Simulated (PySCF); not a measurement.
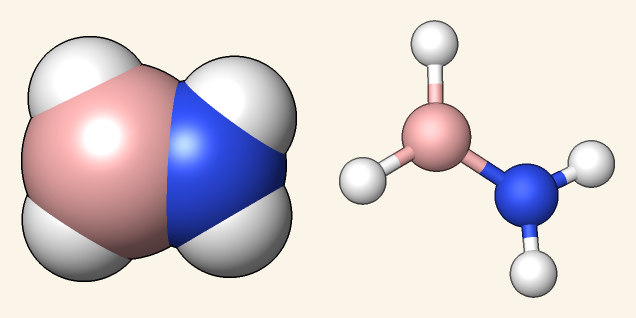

The picture comes from a calculation with PySCF.

Both panels show the same species. Colours: boron pink, nitrogen blue, hydrogen white.

Describe the molecule.

Formula BH4N. This geometry has C2v symmetry. All atoms lie on one plane. Coordination: 1 B trigonal planar; 1 N trigonal planar.

Timing: the PBE0-D4/def2-TZVP relaxation behind this (6 atoms in its input) took 5.2 s on 4 threads of Arm Neoverse V2. The host was shared with other jobs, which can slow a run.
